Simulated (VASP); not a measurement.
## Band-structure run of GaAs (part 1 of 2)

System: GaAs (Imm2, 4 atoms in the cell).
Method: Kohn-Sham DFT of a periodic cell, LDA, VASP PAW LDA potentials, recommended, no spin polarisation (VASP 6.6.1).

The structure was built on a prototype by a generator; it need not be a known phase.

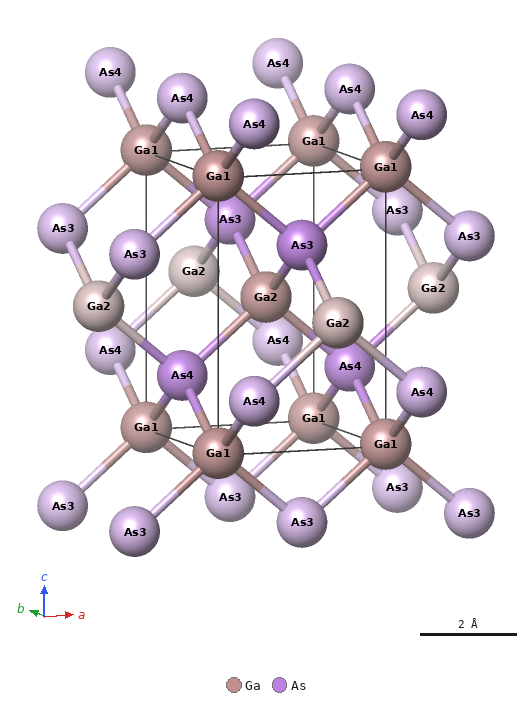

*The input geometry (ball-and-stick view of the cell of the calculation, set on other vectors, seen slightly off an axis; neighbours outside the cell are drawn fainter; atoms are numbered from 1 in the order of the input).*

Near neighbours in the crystal (not all of them lie inside the picture): Ga has 4 As at 2.44 to 2.48 Å; As has 4 Ga at 2.44 to 2.48 Å.

### INCAR
```
PREC = Accurate ; ENCUT = 220
EDIFF = 1E-7 ; ISMEAR = 0
SIGMA = 0.02 ; LREAL = False
LASPH = True ; NELM = 80
ALGO = Normal ; ISIF = 2
LWAVE = False ; LCHARG = False
GGA = CA ; NBANDS = 26
```

### KPOINTS
```
regular mesh
0
Gamma
  3 2 3
```

### KPOINTS_OPT
```
path GXSYGZURTZ,YT,UX,SR
20
line-mode
reciprocal
 0.0000000000  0.0000000000  0.0000000000  G
 0.0000000000  0.0000000000  0.5000000000  X

 0.0000000000  0.0000000000  0.5000000000  X
 0.5000000000  0.0000000000  0.5000000000  S

 0.5000000000  0.0000000000  0.5000000000  S
 0.5000000000  0.0000000000  0.0000000000  Y

 0.5000000000  0.0000000000  0.0000000000  Y
 0.0000000000  0.0000000000  0.0000000000  G

 0.0000000000  0.0000000000  0.0000000000  G
 0.0000000000  0.5000000000  0.0000000000  Z

 0.0000000000  0.5000000000  0.0000000000  Z
 0.0000000000  0.5000000000  0.5000000000  U

 0.0000000000  0.5000000000  0.5000000000  U
 0.5000000000  0.5000000000  0.5000000000  R

 0.5000000000  0.5000000000  0.5000000000  R
 0.5000000000  0.5000000000  0.0000000000  T

 0.5000000000  0.5000000000  0.0000000000  T
 0.0000000000  0.5000000000  0.0000000000  Z

 0.5000000000  0.0000000000  0.0000000000  Y
 0.5000000000  0.5000000000  0.0000000000  T

 0.0000000000  0.5000000000  0.5000000000  U
 0.0000000000  0.0000000000  0.5000000000  X

 0.5000000000  0.0000000000  0.5000000000  S
 0.5000000000  0.5000000000  0.5000000000  R
```

### POSCAR
```
GaAs                                    
1.0
    4.1323452804      0.0000000000      0.0000000000
    0.0000000000      5.8440187400      0.0000000000
    0.0000000000      0.0000000000      3.7497408575
  Ga              As            
     2     2
Direct
     0.0000000000000000    0.9918945582567380    1.0000000000000000
     0.5000000000000000    0.4918945582567379    0.5000000000000000
     0.0000000000000000    0.2581054417432621    0.5000000000000000
     0.5000000000000000    0.7581054417432620    0.0000000000000000
```

Run as:
```bash
cat potpaw_LDA.64/Ga_d/POTCAR potpaw_LDA.64/As/POTCAR > POTCAR
mpirun -np 1 vasp_std > vasp.out
```

### OSZICAR
```
N       E                     dE             d eps       ncg     rms          rms(c)
DAV:   1     0.155033014067E+03    0.15503E+03   -0.11532E+04   424   0.113E+03
DAV:   2    -0.384781575109E+01   -0.15888E+03   -0.15412E+03   440   0.262E+02
DAV:   3    -0.186046159879E+02   -0.14757E+02   -0.14638E+02   550   0.767E+01
DAV:   4    -0.188844575054E+02   -0.27984E+00   -0.27942E+00   462   0.111E+01
DAV:   5    -0.188909538938E+02   -0.64964E-02   -0.64902E-02   552   0.148E+00    0.445E+00
DAV:   6    -0.184380352287E+02    0.45292E+00   -0.70800E-01   592   0.117E+01    0.246E+00
DAV:   7    -0.183588551963E+02    0.79180E-01   -0.26487E-01   528   0.336E+00    0.789E-01
DAV:   8    -0.183530327598E+02    0.58224E-02   -0.51121E-02   474   0.233E+00    0.188E-01
DAV:   9    -0.183527659273E+02    0.26683E-03   -0.48936E-03   506   0.948E-01    0.703E-02
DAV:  10    -0.183527257720E+02    0.40155E-04   -0.51761E-04   496   0.186E-01    0.280E-02
[... 253 further cycles ...]
DAV:   7    -0.206067916949E+04   -0.78262E-05      522
DAV:   8    -0.206067916952E+04   -0.35677E-07      362
       N       E                     dE             ncg
DAV:   1    -0.780033111798E+03   -0.78479E+04      432
DAV:   2    -0.197822162689E+04   -0.11982E+04      484
DAV:   3    -0.207842488878E+04   -0.10020E+03      452
DAV:   4    -0.208034293847E+04   -0.19180E+01      464
DAV:   5    -0.208038081942E+04   -0.37881E-01      492
DAV:   6    -0.208038270549E+04   -0.18861E-02      554
DAV:   7    -0.208038271342E+04   -0.79299E-05      504
DAV:   8    -0.208038271347E+04   -0.43608E-07      310
```

### Parts of OUTCAR
```
PREC = Accurate
   ENCUT = 220
   EDIFF = 1E-7
   ISMEAR = 0
   LREAL = False
   LASPH = True
   NELM = 80
   ISIF = 2
   GGA = CA

 ion  position               nearest neighbor table
   1  0.000  0.992  0.000-   3 2.44   3 2.44   4 2.48   4 2.48
   2  0.500  0.492  0.500-   4 2.44   4 2.44   3 2.48   3 2.48
   3  0.000  0.258  0.500-   1 2.44   1 2.44   2 2.48   2 2.48
   4  0.500  0.758  0.000-   2 2.44   2 2.44   1 2.48   1 2.48

  LATTYP: Found a simple orthorhombic cell.
 ALAT       =     3.7497408575
 B/A-ratio  =     1.1020348972
 C/A-ratio  =     1.5585126978

  Lattice vectors:

 A1 = (   0.0000000000,   0.0000000000,   3.7497408575)
 A2 = (   4.1323452804,   0.0000000000,   0.0000000000)
 A3 = (   0.0000000000,   5.8440187400,   0.0000000000)

Analysis of symmetry for initial positions (statically):
=====================================================================
 Subroutine PRICEL returns following result:

  LATTYP: Found a body centered orthorhombic cell.
 ALAT       =     3.7497408575
 B/A-ratio  =     1.1020348972
 C/A-ratio  =     1.5585126978

  Lattice vectors:

 A1 = (  -2.0661726402,  -2.9220093700,  -1.8748704288)
 A2 = (   2.0661726402,  -2.9220093700,   1.8748704288)
 A3 = (  -2.0661726402,   2.9220093700,   1.8748704287)

   2 primitive cells build up your supercell.

 Routine SETGRP: Setting up the symmetry group for a
 simple orthorhombic supercell.

 Subroutine GETGRP returns: Found  4 space group operations
 (whereof  4 operations were pure point group operations)
 out of a pool of  8 trial point group operations.

The static configuration has the point symmetry C_2v.

Analysis of symmetry for dynamics (positions and initial velocities):
=====================================================================
 Subroutine PRICEL returns following result:

  LATTYP: Found a body centered orthorhombic cell.
 ALAT       =     3.7497408575
 B/A-ratio  =     1.1020348972
 C/A-ratio  =     1.5585126978

  Lattice vectors:

 A1 = (  -2.0661726402,  -2.9220093700,  -1.8748704288)
 A2 = (   2.0661726402,  -2.9220093700,   1.8748704288)
 A3 = (  -2.0661726402,   2.9220093700,   1.8748704287)

   2 primitive cells build up your supercell.

 Routine SETGRP: Setting up the symmetry group for a
 simple orthorhombic supercell.

 Subroutine GETGRP returns: Found  4 space group operations
 (whereof  4 operations were pure point group operations)
 out of a pool of  8 trial point group operations.

The dynamic configuration has the point symmetry C_2v.

 Subroutine INISYM returns: Found  4 space group operations
 (whereof  4 operations are pure point group operations),
 and found     2 'primitive' translations

----------------------------------------------------------------------------------------

                                     Primitive cell

  volume of cell :      45.2772

  direct lattice vectors                    reciprocal lattice vectors
    -2.066172640 -2.922009370 -1.874870429    -0.241993331 -0.171115125  0.000000000
     2.066172640 -2.922009370  1.874870429    -0.000000000 -0.171115125  0.266685096
    -2.066172640  2.922009370  1.874870429    -0.241993331  0.000000000  0.266685096

  length of vectors
     4.040092482  4.040092482  4.040092482     0.296380091  0.316861684  0.360113472

  position of ions in fractional coordinates (direct lattice)
     0.008105442  0.008105442  0.000000000
     0.741894558  0.241894558  0.500000000

  ion indices of the primitive-cell ions
   primitive index   ion index
                 1           1
                 2           4

----------------------------------------------------------------------------------------

 KPOINTS: regular mesh

Automatic generation of k-mesh.
 Grid dimensions read from file:
 generate k-points for:    3    2    3

 Generating k-lattice:

  Cartesian coordinates                     Fractional coordinates (reciprocal lattice)
     0.080664444  0.000000000  0.000000000     0.333333333  0.000000000  0.000000000
     0.000000000  0.085557563  0.000000000     0.000000000  0.500000000  0.000000000
     0.000000000  0.000000000  0.088895032     0.000000000  0.000000000  0.333333333

  Length of vectors
     0.080664444  0.085557563  0.088895032

  Shift w.r.t. Gamma in fractional coordinates (k-lattice)
     0.000000000  0.000000000  0.000000000

 Subroutine IBZKPT returns following result:
 ===========================================

 Found      8 irreducible k-points:

 Following reciprocal coordinates:
            Coordinates               Weight
  0.000000  0.000000  0.000000      1.000000
  0.333333  0.000000  0.000000      2.000000
  0.000000  0.500000  0.000000      1.000000
  0.333333  0.500000  0.000000      2.000000
  0.000000  0.000000  0.333333      2.000000
  0.333333  0.000000  0.333333      4.000000
  0.000000  0.500000  0.333333      2.000000
  0.333333  0.500000  0.333333      4.000000
   k-points           NKPTS =      8   k-points in BZ     NKDIM =      8   number of bands    NBANDS=     26
   number of dos      NEDOS =    301   number of ions     NIONS =      4
   total plane-waves  NPLWV =  10080
   dimension x,y,z NGX =    20 NGY =   28 NGZ =   18
   dimension x,y,z NGXF=    40 NGYF=   56 NGZF=   36
   ions per type =               2   2
   NGX,Y,Z   is equivalent  to a cutoff of   8.05,  7.97,  7.98 a.u.
   NGXF,Y,Z  is equivalent  to a cutoff of  16.09, 15.93, 15.96 a.u.
 SYSTEM =  unknown system
   PREC   = accura    normal or accurate (medium, high low for compatibility)
   ISTART =      0    job   : 0-new  1-cont  2-samecut
   ICHARG =      2    charge: 1-file 2-atom 10-const
   ISPIN  =      1    spin polarized calculation?
   LNONCOLLINEAR =      F non collinear calculations
   LSORBIT =      F    spin-orbit coupling
   LASPH  =      T    aspherical Exc in radial PAW
   ENCUT  =  220.0 eV  16.17 Ry    4.02 a.u.   5.00  7.07  4.53*2*pi/ulx,y,z
   NELM   =     80;   NELMIN=  2; NELMDL= -5     # of ELM steps
   EDIFF  = 0.1E-06   stopping-criterion for ELM
   LREAL  =      F    real-space projection
   EDIFFG = 0.1E-05   stopping-criterion for IOM
   NSW    =      0    number of steps for IOM
   IBRION =     -1    ionic relax: 0-MD 1-quasi-New 2-CG
   NFREE  =      0    steps in history (QN), initial steepest desc. (CG)
   ISIF   =      2    stress and relaxation
   ISYM   =      2    0-nonsym 1-usesym 2-fastsym
   POTIM  = 0.5000    time-step for ionic-motion
   TEBEG  =    0.0;   TEEND  =   0.0 temperature during run
   PSTRESS=    0.0 pullay stress
   NELECT =      36.0000    total number of electrons
   NUPDOWN=      -1.0000    fix difference up-down
   EMIN   =  10.00;   EMAX   =-10.00  energy-range for DOS
   EFERMI =   0.00;   METHOD = LEGACY
   ISMEAR =     0;   SIGMA  =   0.02  broadening in eV -4-tet -1-fermi 0-gaus
   EFERMI_NEDOS =   21; number of points for ismear=-14 and -15
   IALGO  =     38    algorithm
   IMIX   =      4    mixing-type and parameters
     AMIX     =   0.40;   BMIX     =  1.00
     AMIX_MAG =   1.60;   BMIX_MAG =  1.00
  volume/ion in A,a.u.               =      22.64       152.77
  Fermi-wavevector in a.u.,A,eV,Ry     =   1.203758  2.274773 19.715295  1.449033
  Thomas-Fermi vector in A             =   2.339502
   LORBIT       =      0    0 simple, 1 ext, 2 COOP (PROOUT), +10 PAW based schemes
   GGA     = CA    functional components
   LHFCALC =     F    Hartree Fock is set to
   AEXX    =    0.0000 exact exchange contribution
   IVDW    =     0    specifies the selected vdW correction
   LEPSILON=     F    determine dielectric tensor
   LRPA    =     F    only Hartree local field effects (RPA)
 non-spin polarized calculation
 Gauss-broadening in eV      SIGMA  =   0.02
  energy-cutoff  :      220.00
  volume of cell :       90.55
 maximum number of plane-waves:       684
 NGX is ok and might be reduce to    20
   NGX =  9   NGY = 15   NGZ =  9

 number of electron      35.9999952 magnetization

 Free energy of the ion-electron system (eV)
  ---------------------------------------------------
  ext. energy  EPLUGINS =         0.00000000
  ---------------------------------------------------
  free energy    TOTEN  =       -18.35273527 eV

  energy without entropy =      -18.35273527  energy(sigma->0) =      -18.35273527
```

Timing: the LDA band structure behind this (4 atoms in its input) took 53 s of wall time on one MPI rank of Intel Xeon Platinum 8375C (Ice Lake). The host was shared with other jobs.
